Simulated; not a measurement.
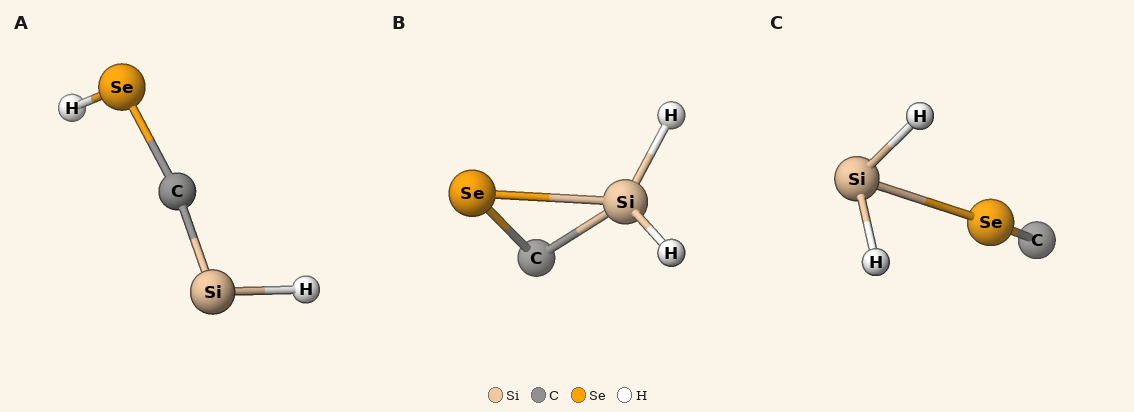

3 stationary structures of one formula. Geometries: PBE-D4/def2-SVP. Electronic energies: PBE-D4/def2-SVP, without zero-point energy. No frequency run is at hand to confirm each as a minimum.

Rank them by energy, lowest first.

A is lowest; B lies 0.027 eV above it (Cs), C lies 1.725 eV above it (Cs).

Run times: 3 timed runs behind this (inputs of 5 atoms) took 2.8 to 6.5 s of wall time each, on 2 threads of AMD EPYC 9R45. The hosts were shared with other jobs. The program was a development build.
